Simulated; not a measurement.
```xyz
8
charge 0, multiplicity 1
Si   -0.1442   -0.9255   -1.1753
H     1.2060   -0.7503   -1.7748
H    -0.7564   -2.1606   -1.7345
H    -0.9886    0.2385   -1.5561
Si    0.0169   -1.0828    1.1523
H    -1.3339   -1.2513    1.7523
H     0.8560   -2.2505    1.5334
H     0.6351    0.1497    1.7106
```

What structure does this define?

The molecule is Si2H6. This geometry has D3d symmetry. Coordination: 2 Si tetrahedral.

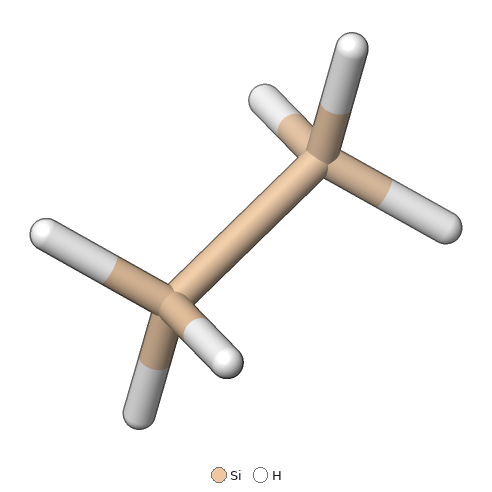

Figure made from data computed with an electronic-structure code.

Cost: the B3LYP-D4/def2-TZVPP run behind this (8 atoms in its input) took 0.9 s (wall time) on 4 threads of Intel Xeon Platinum 8175M. The host was shared, and the program was a development build.
